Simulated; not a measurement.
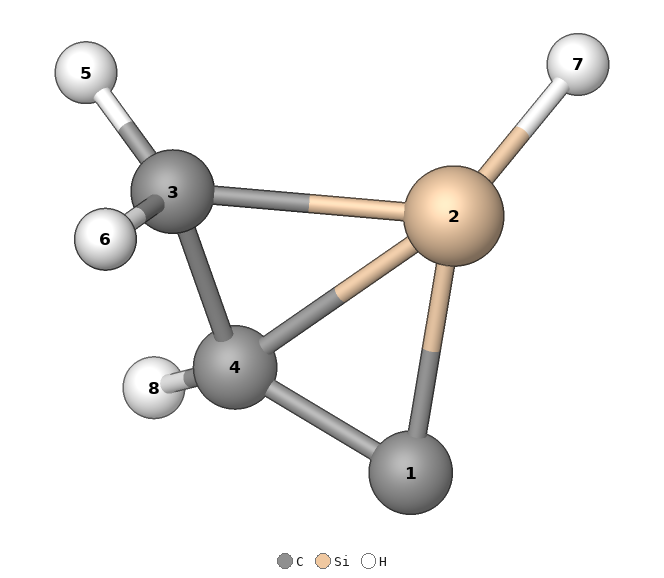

Numbered structure. The geometry was computed by an optimisation with PBE0-D4/def2-TZVP. No frequency run is at hand to confirm it as a minimum.

Which atoms are bonded, and how long are the bonds?

```
  bond  length (Å)
C1–Si2       1.845
 C1–C4       1.377
Si2–C3       1.874
Si2–C4       1.965
Si2–H7       1.493
 C3–C4       1.526
 C3–H5       1.090
 C3–H6       1.087
 C4–H8       1.093
```

The PBE0-D4/def2-TZVP run behind this (8 atoms in its input) took 28 s of wall time on 2 threads of Arm Neoverse V2. The host was shared with other jobs. The program was a development build.
